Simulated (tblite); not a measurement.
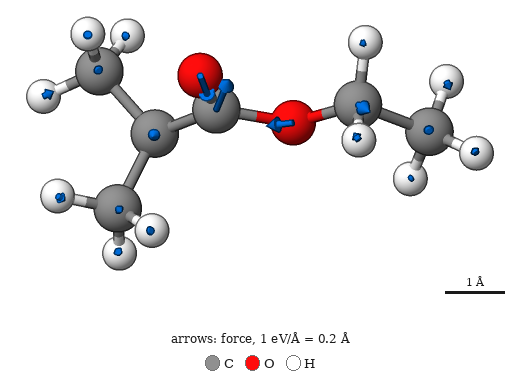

Starting geometry of C$_{6}$H$_{11}$O$_{2}$ (multiplicity 2) with the computed forces as blue arrows. A ball-and-stick model, seen at a tilt.

Level of theory: GFN2-xTB geometry optimisation, gas phase (tblite 0.8.0). 

Question: Is this structure relaxed? If not, where do the atoms go?

Answer: It isn't relaxed: the largest force vector, on a C atom, is 5.20 eV/Å. The final displacements have little in common with the starting forces (cosine between the two patterns 0.29). An O atom moves most after the best rigid fit: 2.00 Å. Largest moves by element: O 2.00 Å, H 1.00 Å, C 0.48 Å. Near-neighbour distances that change, for instance: C–O 1.294 → 1.223 Å, C–C 1.480 → 1.434 Å, C–O 1.385 → 1.421 Å, C–H 1.124 → 1.093 Å. Bond angles that change, for instance: C–C–C 110.3° → 122.1°, C–O–C 127.5° → 116.3°, H–C–H 113.7° → 106.9°. Among other motions, groups turn about C–O by about 95°, C–C by about 30°. The energy falls by 34.7 kcal/mol in 192 geometry steps. Cost: 0.95 s on 1 thread of Arm Neoverse V2, with other jobs on the host.
